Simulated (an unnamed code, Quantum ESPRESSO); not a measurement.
# Ballistic transmission: Be chain with one bond drawn out by 0.6 Å, part 2 of 3

Aim: the zero-bias transmission with pwcond for this junction: Be chain with one bond drawn out by 0.6 Å.

Quantum ESPRESSO 7.5; plane-wave DFT, PBE, GBRV ultrasoft pseudopotentials; cross-check by the unnamed code with PAW datasets.

So far. Step 2 (Self-consistent run): The run needed 17 iterations to bring the estimated error under 1e-07 Ry; the largest force on any atom, held or free, is 1.47 eV/Å.

### Step 3. The open system

Level of this step: transmission by pwcond, lead and junction from one cell; plane-wave DFT, PBE, GBRV ultrasoft pseudopotentials (Quantum ESPRESSO).

prefixt takes both regions from one run: the lead from 0 to bdl, the scattering region from bdl to bds (units of alat). ikind = 1 puts the same lead on both sides. The program's T_tot counts both spins in a run without spin; the tables below give T per spin.

File cond.in:

```
&inputcond
  outdir = './out'
  prefixt = 'scf'
  tran_file = 'cond.dat'
  bdl = 0.5733333333
  bds = 2.9466666667
  ikind = 1
  ewind = 4.0
  epsproj = 1e-05
  nz1 = 7
  energy0 = 2.0
  denergy = -0.1
/
1
  0.00000000 0.00000000 1.00000000
41
```

On the command line:

```
$ OMP_NUM_THREADS=1 mpirun -n 2 pwcond.x -in cond.in > cond.out
```

What it wrote:

```text
[banner, memory and clock lines left out]
Program PWCOND v.7.5 starts

          URL

     ./out/scf.save/

     IMPORTANT: XC functional enforced from input :
     Exchange-correlation= PBE
                           (   1   4   3   4   0   0   0)
     Any further DFT definition will be discarded
     Please, verify this is what you really want

     negative rho (up, down):  1.072E-02 0.000E+00
     Reading collected, re-writing distributed wavefunctions

===== INPUT FILE containing all the regions =====

     GEOMETRY:

     lattice parameter (alat)  =      14.1729  a.u.
     the volume                =    8389.0233 (a.u.)^3
     the cross section         =     200.8724 (a.u.)^2
     l of the unit cell        =       2.9467 (alat)
     number of atoms/cell      =           10
     number of atomic types    =            1

     crystal axes: (cart. coord. in units of alat)
               a(1) = (  1.0000  0.0000  0.0000 )
               a(2) = (  0.0000  1.0000  0.0000 )
               a(3) = (  0.0000  0.0000  2.9467 )

   Cartesian axes

     site n.     atom                  positions (alat units)
          1        Be     tau(  1)=(  0.5000  0.5000  2.9467  )
          2        Be     tau(  2)=(  0.5000  0.5000  0.2867  )
          3        Be     tau(  3)=(  0.5000  0.5000  0.5733  )
          4        Be     tau(  4)=(  0.5000  0.5000  0.8600  )
          5        Be     tau(  5)=(  0.5000  0.5000  1.1467  )
          6        Be     tau(  6)=(  0.5000  0.5000  1.5133  )
          7        Be     tau(  7)=(  0.5000  0.5000  1.8000  )
          8        Be     tau(  8)=(  0.5000  0.5000  2.0867  )
          9        Be     tau(  9)=(  0.5000  0.5000  2.3733  )
         10        Be     tau( 10)=(  0.5000  0.5000  2.6600  )

     nr1s                      =           54
     nr2s                      =           54
     nr3s                      =          160
     nr1sx                     =           54
     nr2sx                     =           54
     nr3sx                     =          160
     nr1                       =           60
     nr2                       =           60
     nr3                       =          180
     nr1x                      =           60
     nr2x                      =           60
     nr3x                      =          180

 _______________________________
  Radii of nonlocal spheres:

     type       ibeta     ang. mom.          radius (alat units)
       Be         1         0                    0.1141
       Be         2         0                    0.1141
       Be         3         0                    0.1141
       Be         4         1                    0.1141
       Be         5         1                    0.1141
       Be         6         2                    0.1141
----- General information -----

--- T calc. with identical leads (ikind=1) ---

     nrx                       =           54
     nry                       =           54
     nz1                       =            7

     energy0               =         2.0E+00
     denergy               =        -1.0E-01
     nenergy               =         41
     ecut2d                =         3.4E+01
     ewind                 =         4.0E+00
     epsproj               =         1.0E-05

     number of k_|| points=    1
                       cryst. coord.
        k(    1) = (   0.0000000   0.0000000), wk =   1.0000000
----- Information about left/right lead -----

     nocros                   =           14
     noins                    =           14
     norb                     =           42
     norbf                    =          126
     nrz                      =           31

      iorb      type   ibeta   ang. mom.   m       position (alat)
        1        1       1        0        1   taunew(   1)=(  0.5000  0.5000  0.0000)
        2        1       2        0        1   taunew(   2)=(  0.5000  0.5000  0.0000)
        3        1       3        0        1   taunew(   3)=(  0.5000  0.5000  0.0000)
        4        1       4        1        1   taunew(   4)=(  0.5000  0.5000  0.0000)
        5        1       4        1        2   taunew(   5)=(  0.5000  0.5000  0.0000)
        6        1       4        1        3   taunew(   6)=(  0.5000  0.5000  0.0000)
        7        1       5        1        1   taunew(   7)=(  0.5000  0.5000  0.0000)
        8        1       5        1        2   taunew(   8)=(  0.5000  0.5000  0.0000)
        9        1       5        1        3   taunew(   9)=(  0.5000  0.5000  0.0000)
       10        1       6        2        1   taunew(  10)=(  0.5000  0.5000  0.0000)
       11        1       6        2        2   taunew(  11)=(  0.5000  0.5000  0.0000)
       12        1       6        2        3   taunew(  12)=(  0.5000  0.5000  0.0000)
       13        1       6        2        4   taunew(  13)=(  0.5000  0.5000  0.0000)
       14        1       6        2        5   taunew(  14)=(  0.5000  0.5000  0.0000)
       15        1       1        0        1   taunew(  15)=(  0.5000  0.5000  0.2867)
       16        1       2        0        1   taunew(  16)=(  0.5000  0.5000  0.2867)
       17        1       3        0        1   taunew(  17)=(  0.5000  0.5000  0.2867)
       18        1       4        1        1   taunew(  18)=(  0.5000  0.5000  0.2867)
       19        1       4        1        2   taunew(  19)=(  0.5000  0.5000  0.2867)
       20        1       4        1        3   taunew(  20)=(  0.5000  0.5000  0.2867)
       21        1       5        1        1   taunew(  21)=(  0.5000  0.5000  0.2867)
       22        1       5        1        2   taunew(  22)=(  0.5000  0.5000  0.2867)
       23        1       5        1        3   taunew(  23)=(  0.5000  0.5000  0.2867)
       24        1       6        2        1   taunew(  24)=(  0.5000  0.5000  0.2867)
       25        1       6        2        2   taunew(  25)=(  0.5000  0.5000  0.2867)
       26        1       6        2        3   taunew(  26)=(  0.5000  0.5000  0.2867)
       27        1       6        2        4   taunew(  27)=(  0.5000  0.5000  0.2867)
       28        1       6        2        5   taunew(  28)=(  0.5000  0.5000  0.2867)
       29        1       1        0        1   taunew(  29)=(  0.5000  0.5000  0.5733)
       30        1       2        0        1   taunew(  30)=(  0.5000  0.5000  0.5733)
       31        1       3        0        1   taunew(  31)=(  0.5000  0.5000  0.5733)
       32        1       4        1        1   taunew(  32)=(  0.5000  0.5000  0.5733)
       33        1       4        1        2   taunew(  33)=(  0.5000  0.5000  0.5733)
       34        1       4        1        3   taunew(  34)=(  0.5000  0.5000  0.5733)
[...]
101        1       3        0        1   taunew( 101)=(  0.5000  0.5000  2.0867)
      102        1       4        1        1   taunew( 102)=(  0.5000  0.5000  2.0867)
      103        1       4        1        2   taunew( 103)=(  0.5000  0.5000  2.0867)
      104        1       4        1        3   taunew( 104)=(  0.5000  0.5000  2.0867)
      105        1       5        1        1   taunew( 105)=(  0.5000  0.5000  2.0867)
      106        1       5        1        2   taunew( 106)=(  0.5000  0.5000  2.0867)
      107        1       5        1        3   taunew( 107)=(  0.5000  0.5000  2.0867)
      108        1       6        2        1   taunew( 108)=(  0.5000  0.5000  2.0867)
      109        1       6        2        2   taunew( 109)=(  0.5000  0.5000  2.0867)
      110        1       6        2        3   taunew( 110)=(  0.5000  0.5000  2.0867)
      111        1       6        2        4   taunew( 111)=(  0.5000  0.5000  2.0867)
      112        1       6        2        5   taunew( 112)=(  0.5000  0.5000  2.0867)
      113        1       1        0        1   taunew( 113)=(  0.5000  0.5000  2.3733)
      114        1       2        0        1   taunew( 114)=(  0.5000  0.5000  2.3733)
      115        1       3        0        1   taunew( 115)=(  0.5000  0.5000  2.3733)
      116        1       4        1        1   taunew( 116)=(  0.5000  0.5000  2.3733)
      117        1       4        1        2   taunew( 117)=(  0.5000  0.5000  2.3733)
      118        1       4        1        3   taunew( 118)=(  0.5000  0.5000  2.3733)
      119        1       5        1        1   taunew( 119)=(  0.5000  0.5000  2.3733)
      120        1       5        1        2   taunew( 120)=(  0.5000  0.5000  2.3733)
      121        1       5        1        3   taunew( 121)=(  0.5000  0.5000  2.3733)
      122        1       6        2        1   taunew( 122)=(  0.5000  0.5000  2.3733)
      123        1       6        2        2   taunew( 123)=(  0.5000  0.5000  2.3733)
      124        1       6        2        3   taunew( 124)=(  0.5000  0.5000  2.3733)
      125        1       6        2        4   taunew( 125)=(  0.5000  0.5000  2.3733)
      126        1       6        2        5   taunew( 126)=(  0.5000  0.5000  2.3733)
 ngper, shell number =          545          70
 ngper, n2d =          545         162
---  E-Ef =    2.0000000  k =    0.0000000   0.0000000
---  ie =          1  ik =          1
 Nchannels of the left tip =            2
 Right moving states:
   k1(2pi/a)   k2(2pi/a)   E-Ef (eV)
   0.4850298  -0.0000002   2.0000000
   0.4850298  -0.0000002   2.0000000
 Left moving states:
   k1(2pi/a)   k2(2pi/a)   E-Ef (eV)
  -0.4850298  -0.0000002   2.0000000
  -0.4850298  -0.0000002   2.0000000

 to transmit
 Band j to band i transmissions and reflections:
    j         i     |T_ij|^2    |R_ij|^2

    1 -->     1     0.72075     0.00266
    1 -->     2     0.00000     0.27659
   Total T_j, R_j =    0.72075  0.27925

    2 -->     1     0.00000     0.27659
    2 -->     2     0.72075     0.00266
   Total T_j, R_j =    0.72075  0.27925

E-Ef(ev), T(x2 spins) =    2.0000000   2.8829998
---  E-Ef =    1.9000000  k =    0.0000000   0.0000000
---  ie =          2  ik =          1
 Nchannels of the left tip =            2
 Right moving states:
   k1(2pi/a)   k2(2pi/a)   E-Ef (eV)
   0.4715556  -0.0000002   1.9000000
   0.4715556  -0.0000002   1.9000000
 Left moving states:
   k1(2pi/a)   k2(2pi/a)   E-Ef (eV)
  -0.4715557  -0.0000002   1.9000000
  -0.4715557  -0.0000002   1.9000000

 to transmit
 Band j to band i transmissions and reflections:
    j         i     |T_ij|^2    |R_ij|^2

    1 -->     1     0.70981     0.00229
    1 -->     2     0.00000     0.28790
   Total T_j, R_j =    0.70981  0.29019

    2 -->     1     0.00000     0.28790
    2 -->     2     0.70981     0.00229
   Total T_j, R_j =    0.70981  0.29019

E-Ef(ev), T(x2 spins) =    1.9000000   2.8392536
---  E-Ef =    1.8000000  k =    0.0000000   0.0000000
---  ie =          3  ik =          1
 Nchannels of the left tip =            2
 Right moving states:
   k1(2pi/a)   k2(2pi/a)   E-Ef (eV)
   0.4577031  -0.0000002   1.8000000
   0.4577031  -0.0000002   1.8000000
 Left moving states:
   k1(2pi/a)   k2(2pi/a)   E-Ef (eV)
  -0.4577031  -0.0000002   1.8000000
  -0.4577031  -0.0000002   1.8000000

 to transmit
 Band j to band i transmissions and reflections:
    j         i     |T_ij|^2    |R_ij|^2

    1 -->     1     0.69718     0.00195
    1 -->     2     0.00000     0.30087
   Total T_j, R_j =    0.69718  0.30282

    2 -->     1     0.00000     0.30087
    2 -->     2     0.69718     0.00195
   Total T_j, R_j =    0.69718  0.30282

E-Ef(ev), T(x2 spins) =    1.8000000   2.7887162
[... further energies and points left out ...]
---  E-Ef =   -1.8000000  k =    0.0000000   0.0000000
---  ie =         39  ik =          1
 Nchannels of the left tip =            1
 Right moving states:
   k1(2pi/a)   k2(2pi/a)   E-Ef (eV)
  -0.3497623   0.0000041  -1.8000000
 Left moving states:
   k1(2pi/a)   k2(2pi/a)   E-Ef (eV)
   0.3497623   0.0000041  -1.8000000

 to transmit
 Band j to band i transmissions and reflections:
    j         i     |T_ij|^2    |R_ij|^2

    1 -->     1     0.57072     0.42928
   Total T_j, R_j =    0.57072  0.42928

E-Ef(ev), T(x2 spins) =   -1.8000000   1.1414499
---  E-Ef =   -1.9000000  k =    0.0000000   0.0000000
---  ie =         40  ik =          1
 Nchannels of the left tip =            1
 Right moving states:
   k1(2pi/a)   k2(2pi/a)   E-Ef (eV)
  -0.3661828   0.0000041  -1.9000000
 Left moving states:
   k1(2pi/a)   k2(2pi/a)   E-Ef (eV)
   0.3661828   0.0000041  -1.9000000

 to transmit
 Band j to band i transmissions and reflections:
    j         i     |T_ij|^2    |R_ij|^2

    1 -->     1     0.56120     0.43880
   Total T_j, R_j =    0.56120  0.43880

E-Ef(ev), T(x2 spins) =   -1.9000000   1.1224038
---  E-Ef =   -2.0000000  k =    0.0000000   0.0000000
---  ie =         41  ik =          1
 Nchannels of the left tip =            1
 Right moving states:
   k1(2pi/a)   k2(2pi/a)   E-Ef (eV)
  -0.3827614   0.0000041  -2.0000000
 Left moving states:
   k1(2pi/a)   k2(2pi/a)   E-Ef (eV)
   0.3827614   0.0000041  -2.0000000

 to transmit
 Band j to band i transmissions and reflections:
    j         i     |T_ij|^2    |R_ij|^2

    1 -->     1     0.55074     0.44926
   Total T_j, R_j =    0.55074  0.44926

E-Ef(ev), T(x2 spins) =   -2.0000000   1.1014725
   T_tot     2.00000      0.28830E+01
   T_tot     1.90000      0.28393E+01
   T_tot     1.80000      0.27887E+01
   T_tot     1.70000      0.27322E+01
   T_tot     1.60000      0.26683E+01
   T_tot     1.50000      0.25950E+01
   T_tot     1.40000      0.25101E+01
   T_tot     1.30000      0.24113E+01
   T_tot     1.20000      0.22970E+01
   T_tot     1.10000      0.21666E+01
   T_tot     1.00000      0.20196E+01
   T_tot     0.90000      0.18558E+01
   T_tot     0.80000      0.16731E+01
   T_tot     0.70000      0.14664E+01
   T_tot     0.60000      0.12279E+01
   T_tot     0.50000      0.95308E+00
   T_tot     0.40000      0.65284E+00
   T_tot     0.30000      0.35991E+00
   T_tot     0.20000      0.10268E+00
   T_tot     0.10000      0.00000E+00
   T_tot    -0.00000      0.00000E+00
   T_tot    -0.10000      0.00000E+00
   T_tot    -0.20000      0.00000E+00
   T_tot    -0.30000      0.71243E+00
   T_tot    -0.40000      0.99643E+00
   T_tot    -0.50000      0.11188E+01
   T_tot    -0.60000      0.11811E+01
   T_tot    -0.70000      0.12142E+01
   T_tot    -0.80000      0.12309E+01
   T_tot    -0.90000      0.12374E+01
   T_tot    -1.00000      0.12373E+01
   T_tot    -1.10000      0.12326E+01
   T_tot    -1.20000      0.12247E+01
   T_tot    -1.30000      0.12145E+01
   T_tot    -1.40000      0.12026E+01
   T_tot    -1.50000      0.11893E+01
   T_tot    -1.60000      0.11747E+01
   T_tot    -1.70000      0.11588E+01
   T_tot    -1.80000      0.11414E+01
   T_tot    -1.90000      0.11224E+01
   T_tot    -2.00000      0.11015E+01

Note: The following floating-point exceptions are signalling: IEEE_UNDERFLOW_FLAG
Note: The following floating-point exceptions are signalling: IEEE_UNDERFLOW_FLAG
```

Read from the output:

| Property | Result |
| --- | --- |
| lead channels at the Fermi level, one spin | 0 |
| transmission at the Fermi level, one spin | 0 |
| conductance | 0 G₀ |

Per spin. Table of open channels by energy, zero at the Fermi level:

```csv
energy (eV),open channels
-2.00,1
-1.80,1
-1.50,1
-1.30,1
-1.10,1
-0.80,1
-0.60,1
-0.40,1
-0.10,0
0.00,0
0.10,0
0.40,2
0.60,2
0.80,2
1.10,2
1.30,2
1.50,2
1.80,2
2.00,2
```

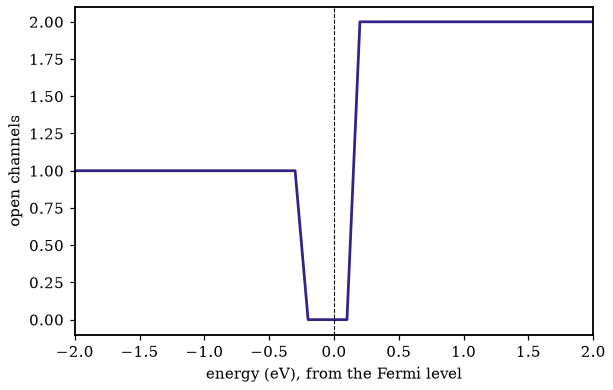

Open channels against energy.

Per spin. Table of transmission by energy, zero at the Fermi level:

```csv
energy (eV),transmission
-2.0000,0.551
-1.8000,0.571
-1.5000,0.595
-1.3000,0.607
-1.0000,0.619
-0.9000,0.619
-0.8000,0.615
-0.5000,0.559
-0.3000,0.356
0.0000,0
0.2000,0.0513
0.5000,0.477
0.7000,0.733
1.0000,1.01
1.2000,1.15
1.5000,1.30
1.7000,1.37
2.0000,1.44
```

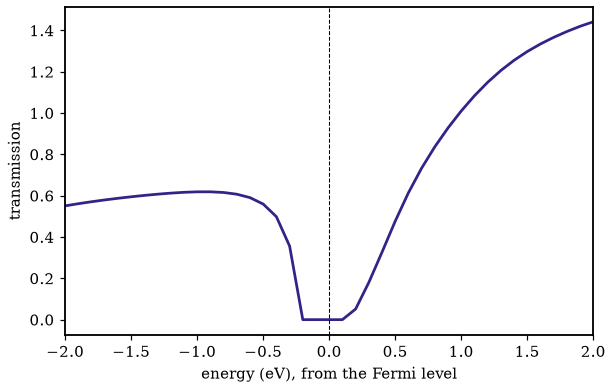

Transmission, plotted against energy.

At no point does T exceed the number of channels.

(Part 2 of 3 ends here.)

[Logs are printed without paths, hosts, clocks, repeated set-up lines and the standing remarks that a program may print on its own settings, such as how far it seeks lower states.]

[Hosts, paths, dates, database ids (printed as entryN), source tags and the programs' standing remarks are cut or masked in the printed files.]

[Maps of the electrostatic potential energy from the unnamed code leave out the sawtooth potential of an applied field or a dipole correction, so their vacuum need not be flat; planar profiles and work functions include it.]
